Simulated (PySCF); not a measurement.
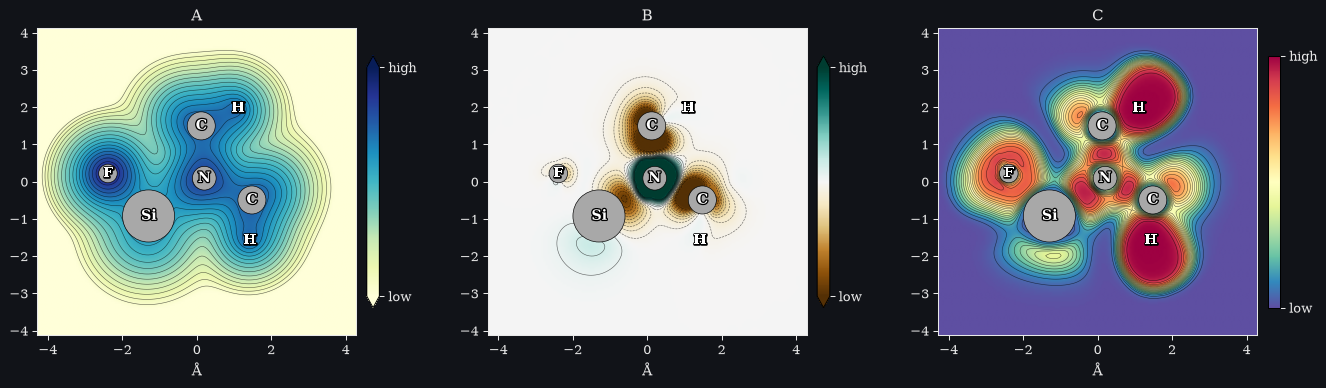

C2H9FN2Si (charge +1, doublet): 3 fields on the plane of atoms C1, N2 and Si4, with unlabelled colour scales. Grey discs cover the atomic cores.

Geometry: GFN2-xTB.

Level of theory: UKS B3LYP, pcH-1 on C F H N Si, non-relativistic, mean-field spin-orbit, GIAO in PySCF.

### The panels show electron density, electron localisation function and spin density in some order. Assign them.

Panel A: electron density. Panel B: spin density (confined to the atoms that carry the unpaired spin). Panel C: electron localisation function. From the grid: C–N (1.41 Å): ρ at the midpoint is about 2.1 e/Å³; the ELF peaks at about 0.95 between the atoms (a covalent bond). Si–F (1.59 Å): the density is about 1.1 e/Å³ at the midpoint; the ELF peaks at about 0.85 in the valence shell of F, 0.5 Å from its nucleus, and is about 0.55 at the midpoint.

Time and hardware: the PySCF run behind this (15 atoms in its input) took 67 s of wall time on one thread of Arm Neoverse V2, with a peak memory of 0.89 GiB. The host was shared, so the time is rough.
